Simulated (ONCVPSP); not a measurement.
**Selenium: generating and testing an ONCV potential**

Task: generate the file, and judge it by its errors in other configurations, its logarithmic derivatives, its ghosts and its cutoff.

Program: ONCVPSP 4.0.1. Reference atom: PBE, scalar-relativistic, spherical and spin-unpolarised. All values are calculated.

## Step 1: Starting point

The settings as typed:

| Quantity | Value |
| --- | --- |
| element | selenium (Se, Z = 34) |
| type | optimised norm-conserving Vanderbilt (ONCV) |
| frozen core | [Ar] 3d10 |
| valence charge | 6 |
| reference configuration | 4s2 4p3 (charge +1) |
| partial waves | 4s: rc 1.50 bohr, ncon 4, nbas 9, qcut 3.7 1/bohr, 1 projector; 4p: rc 1.65 bohr, ncon 3, nbas 6, qcut 4 1/bohr, 2 projectors, debl 0.8 Ha; d scattering state at 0.26 Ha: rc 1.80 bohr, ncon 4, nbas 8, qcut 5.6 1/bohr, 2 projectors, debl 3.2 Ha |
| local potential | polynomial inside 1.05 bohr (lpopt 3, dvloc0 -1 Ha) |
| core correction | Teter function fitted to the true core (icmod 2), fcfact 0.15 |

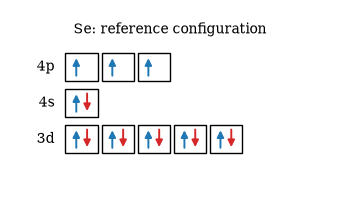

The outer shells as boxes. The arrows follow Hund's rule for the drawing; the calculation itself is spin-unpolarised.

## Step 2: Generation

Se.dat

```
# ATOM AND REFERENCE CONFIGURATION
# atsym  z   nc   nv     iexc    psfile
  Se 34.00    6    2        4      upf
#
#   n    l    f
    1    0    2.00
    2    0    2.00
    2    1    6.00
    3    0    2.00
    3    1    6.00
    3    2   10.00
    4    0    2.00
    4    1    3.00
#
# PSEUDOPOTENTIAL AND OPTIMIZATION
# lmax
    2
#
#   l,   rc,      ep,       ncon, nbas, qcut
    0    1.50    0.00    4    9    3.70
    1    1.65    0.00    3    6    4.00
    2    1.80    0.26    4    8    5.60
#
# LOCAL POTENTIAL
# lloc, lpopt,  rc(5),   dvloc0
    4    3    1.05   -1.00
#
# VANDERBILT-KLEINMAN-BYLANDER PROJECTORs
# l, nproj, debl
    0    1    0.70
    1    2    0.80
    2    2    3.20
#
# MODEL CORE CHARGE
# icmod, fcfact, rcfact
    2    0.15    1.15
#
# LOG DERIVATIVE ANALYSIS
# epsh1, epsh2, depsh
   -2.00    5.00    0.02
#
# OUTPUT GRID
# rlmax, drl
    6.00    0.01
#
# TEST CONFIGURATIONS
# ncnf
    4
# nvcnf
#   n    l    f
    2
    4    0    2.00
    4    1    4.00
#
    2
    4    0    2.00
    4    1    2.00
#
    2
    4    0    2.00
    4    1    1.00
#
    2
    4    0    1.00
    4    1    4.00
#
```

Command:

```sh
$ oncvpsp.x < Se.dat > Se.out
```

The output, Se.out (without the consistency checks and plot data):

```text
ONCVPSP  (Optimized Norm-Conservinng Vanderbilt PSeudopotential)
scalar-relativistic version 4.0.1

#   n    l    f        energy (Ha)
    1    0    2.00    -4.5994627E+02
    2    0    2.00    -5.9451244E+01
    2    1    6.00    -5.2337514E+01
    3    0    2.00    -8.2324436E+00
    3    1    6.00    -6.0078334E+00
    3    2   10.00    -2.3376016E+00
    4    0    2.00    -9.8705246E-01
    4    1    3.00    -5.6618812E-01

Reference configufation results
  iterations    25
  all-electron total energy (Ha)   -2.42956493D+03

Begin loop to  construct optimized pseudo wave functions
and semi-local pseudopoentials for all angular momenta

Calculating optimized projector #   1

 for l=   0

    Fraction of norm inside rc  0.378210
    Optimizing pswf for qcut=   3.71 a_B^-1,  ecut=   6.89 Ha
    Residual kinetic energy error=  1.37D-02 Ha

    Energy error per electron        Cutoff
         Ha          eV             Ha
         0.01000     0.27211        7.55
         0.00100     0.02721       56.47
         0.00010     0.00272      102.26
         0.00001     0.00027      118.78

   Wellstate for l =  1  n =  5
     eigenvalue =   0.2338
     asymptotic potential =   0.7338
     half-point radius =  4.4814

Calculating optimized projector #   1

 for l=   1

    Fraction of norm inside rc  0.303774
    Optimizing pswf for qcut=   4.01 a_B^-1,  ecut=   8.03 Ha
    Residual kinetic energy error=  1.94D-03 Ha

    Energy error per electron        Cutoff
         Ha          eV             Ha
         0.01000     0.27211        3.07
         0.00100     0.02721       10.32
         0.00010     0.00272       38.00
         0.00001     0.00027       63.52

Calculating optimized projector #   2

 for l=   1

    Fraction of norm inside rc  0.122810
    Optimizing pswf for qcut=   4.01 a_B^-1,  ecut=   8.03 Ha
    Residual kinetic energy error=  1.51D-03 Ha

    Energy error per electron        Cutoff
         Ha          eV             Ha
         0.01000     0.27211        3.16
         0.00100     0.02721        9.01
         0.00010     0.00272       45.34
         0.00001     0.00027       80.14

   Wellstate for l =  2  n =  5
     eigenvalue =   0.2600
     asymptotic potential =   0.7600
     half-point radius =  7.2546

   Wellstate for l =  2  n =  6
     eigenvalue =   3.4600
     asymptotic potential =   3.9600
     half-point radius =  3.2090

Calculating optimized projector #   1

 for l=   2

    Fraction of norm inside rc  0.086495
    Optimizing pswf for qcut=   5.61 a_B^-1,  ecut=  15.74 Ha
    Residual kinetic energy error=  1.15D-04 Ha

    Energy error per electron        Cutoff
         Ha          eV             Ha
         0.01000     0.27211        4.03
         0.00100     0.02721        9.05
         0.00010     0.00272       16.81
         0.00001     0.00027       67.31

Calculating optimized projector #   2

 for l=   2

    Fraction of norm inside rc  0.127720
    Optimizing pswf for qcut=   5.61 a_B^-1,  ecut=  15.74 Ha
    Residual kinetic energy error=  2.01D-02 Ha

    Energy error per electron        Cutoff
         Ha          eV             Ha
         0.01000     0.27211       20.89
         0.00100     0.02721       86.82
         0.00010     0.00272       99.84
         0.00001     0.00027      139.78

Construct Vanderbilt / Kleinmman-Bylander projectors

B matrix Hermiticity error, ll=   1
   1   2    4.1674E-05

  Orthonormal projector coefficients  6.5346E+00  1.3087E+00

B matrix Hermiticity error, ll=   2
   1   2    1.1462E-04

  Orthonormal projector coefficients  6.4031E+00  1.3295E+00

Model core correction analysis
  based on d2Exc/dn_idn_j

d2excae - all-electron derivatives

   -3.381959D-02   -2.885836D-02
   -2.885777D-02   -2.929059D-02

d2excps - pseudofunction derivatives with no core correction

   -4.162891D-02   -3.270423D-02
   -3.270645D-02   -3.100870D-02

rms 2nd derivative error    4.835814E-03

amplitude prefactor, scale prefactor
    4.8659    1.2846

d2excps - pseudofunction derivatives with core correction

   -3.418467D-02   -2.892351D-02
   -2.892371D-02   -2.922932D-02

rms 2nd derivative error    1.908069E-04

Pseudoatom total energy   -9.004256

Diagnostic tests using Vanderbilt-Kleinman-Bylander pseudopotentials
  1 or more projectors used as specified by nproj input data

   l    rcore       rmatch      e in        delta e   norm test  slope test

   0   1.5010595   1.5466349  -0.9870525  -0.0000055   1.0000014   1.0000740

   1   1.6518310   1.7019841  -0.5661881   0.0000349   1.0000487   0.9986512
   1   1.6518310   1.7019841   0.2338119   0.0001790   1.0001167   1.0001167

   2   1.8069050   1.8617665   0.2600000   0.0000126   1.0000987   1.0000987
   2   1.8069050   1.8617665   3.4600000   0.0000069   1.0002515   1.0002515

 Testing for bound ghosts
   n   l    E NL Schr. Eq   E Basis Diag.   E Cutoff

       0                       -1.131781    115.68  WARNING - GHOST(-)
   1   0       -0.987058       -0.983178    115.68

   2   1       -0.566153       -0.557346     55.96

   3   2       -0.127646       -0.044778    104.87

 Testing for highly-localized positive-energy ghosts
       l    <radius>/rc     E Basis Diag.   E Cutoff

Test configuration 0

   n   l     f        eae           eps        diff
   1   0  2.0000 -459.94626711
   2   0  2.0000  -59.45124352
   2   1  6.0000  -52.33751397
   3   0  2.0000   -8.23244357
   3   1  6.0000   -6.00783338
   3   2 10.0000   -2.33760164
   4   0  2.0000   -0.98705246   -0.98705792   -5.46D-06
   4   1  3.0000   -0.56618812   -0.56615318    3.49D-05

    Total energies and differences
      AE_ref= -2.42956493D+03  AE_tst= -2.42956493D+03  dif=  0.00D+00
      PS_ref= -9.00425563D+00  PS_tst= -9.00425563D+00  dif=  7.11D-15
      PSP excitation error= -7.11D-15

Test configuration 1

psatom: WARNING lschvkbb convergence error n,l,iter=   1   0  38
ea(ii),et,emin,emax -7.221186E-01 -7.943305E-01 -7.943305E-01 -7.943305E-01
run_config: WARNING for fully non-local PS atom, stg. 1
 WARNING no output for configuration 2

Test configuration 2

psatom: WARNING lschvkbb convergence error n,l,iter=   1   0  51
ea(ii),et,emin,emax -1.363034E+00 -1.372407E+00 -1.372407E+00 -1.372407E+00
run_config: WARNING for fully non-local PS atom, stg. 1
 WARNING no output for configuration 3

Test configuration 3

psatom: WARNING lschvkbb convergence error n,l,iter=   1   0  27
ea(ii),et,emin,emax -1.356203E+00 -1.375073E+00 -1.375073E+00 -1.375073E+00
run_config: WARNING for fully non-local PS atom, stg. 1
 WARNING no output for configuration 4

Test configuration 4

   n   l     f        eae           eps        diff
   1   0  2.0000 -460.00769182
   2   0  2.0000  -59.51098904
   2   1  6.0000  -52.39704071
   3   0  2.0000   -8.29315480
   3   1  6.0000   -6.06822840
   3   2 10.0000   -2.39663230
   4   0  1.0000   -1.01843939   -1.01975575   -1.32D-03
   4   1  4.0000   -0.59135185   -0.59210419   -7.52D-04

    Total energies and differences
      AE_ref= -2.42956493D+03  AE_tst= -2.42914094D+03  dif=  4.24D-01
      PS_ref= -9.00425563D+00  PS_tst= -8.57977993D+00  dif=  4.24D-01
      PSP excitation error= -4.91D-04
```

Run time: 4.8 s. Hardware: 1 thread, shared host.

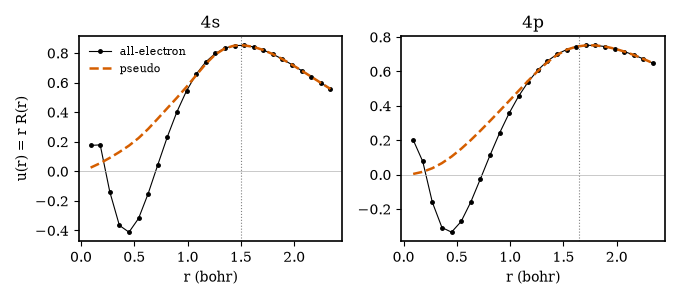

Bound waves of the atom and their pseudo partners (4s, 4p), with the matching radii dotted. The curves join 26 sampled radii, too few to resolve the innermost nodes.

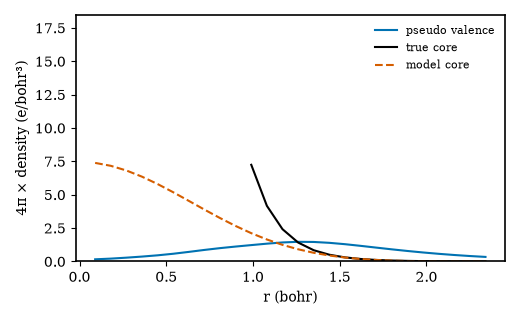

Valence density, true core and model core. The true core is left out near the nucleus, where the program caps it.

## Step 3: The configuration tests of the same run

3 tests gave no usable energy difference (4s2 4p4; 4s2 4p2; 4s2 4p1).

Energies count from the reference configuration 4s2 4p3; the error is all-electron less pseudo.

| valence configuration | charge | ΔE all-electron (eV) | error AE − PS (meV) |
| --- | --- | --- | --- |
| 4s1 4p4 | +1 | 11.537 | -13 |

## Step 4: Does it scatter like the atom?

Taken from the files of the generation run. The phase is arctan(r·R′/R) of the radial function R, unwrapped, with energies in Ha. A pole is an energy at which the radial function vanishes at the test radius. The pseudo phase is shifted by a multiple of π to meet the all-electron one at the reference energy. Levels narrower than the energy grid can be missing from the poles. The last column is the largest difference on the grid between −0.5 and +0.5 Ha.

| channel | radius (bohr) | reference (Ha) | poles AE | poles PS | window around the reference with phases within 0.05 rad (Ha) | largest difference near zero (rad) |
| --- | --- | --- | --- | --- | --- | --- |
| s | 1.52 | -0.99 | 2.46 | -1.14, 2.68 | above -1.1 | 0.016 |
| p | 1.67 | -0.57 | 2.29 | 2.25 | below 3.7 | 0.000 |
| d | 1.83 | 0.26 | 2.92 | 2.92 | -1.7 to 4.8 | 0.010 |

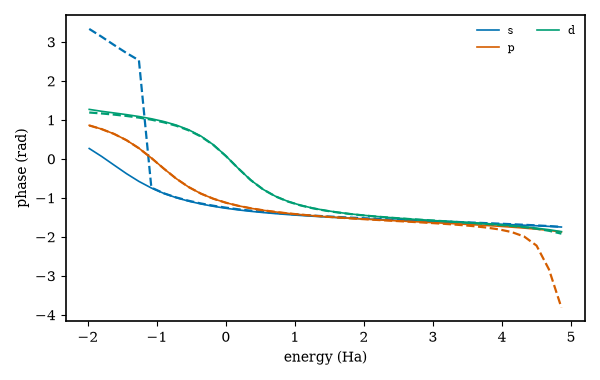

All-electron (solid) and pseudo (dashed) phases against energy.

## Step 5: Plane-wave cutoff and ghosts

From the same output: the cutoffs (Ha) at which the residual kinetic energy of the hardest occupied pseudo-wave falls to 1 and 0.1 mHa per electron are 56 Ha and 102 Ha.

The program's own ghost test: GHOST(-) flagged for s at -30.8 eV; no localised positive-energy state flagged.

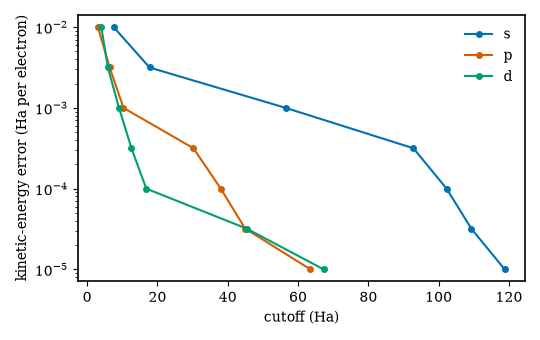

Convergence profile of the first projector's wave in each channel.

## Step 6: Outcome

| quantity | value |
| --- | --- |
| cutoffs for 1 and 0.1 mHa per electron, occupied waves | 56 Ha and 102 Ha |
| bound ghosts | s at -30.80 eV |
| GHOST(+) flags | none at low energy |
| largest test error (AE − PS) | -13 meV, for 4s1 4p4 (3 tests unsolved) |
| largest phase difference near zero energy, channels read | 0.016 rad |
| rms error of d²Exc/dn², without and with the model core | 4.84 and 0.19 mHa |

In words: It has a bound ghost (s), a state that the atom doesn't have, and that rules the file out. The worst unpolarised test, 4s1 4p4, is off by 13 meV on 11.5 eV; by total energies transferability rates as good where solved. Atomic tests can pass in spite of a ghost, since they solve only for the levels asked. Of the tests 3 gave no usable energy difference, which is a warning in itself. By its cutoff, 56 Ha for the looser tolerance, it is hard. At the looser tolerance the 4s wave is the slowest; 4p needs 10 Ha. Near zero energy the phases of the channels with partial waves agree within 0.016 rad. The pseudo curves have a pole with no partner nearby in the atom's: s at -1.14 Ha. All of this concerns the isolated atom, not yet a solid.
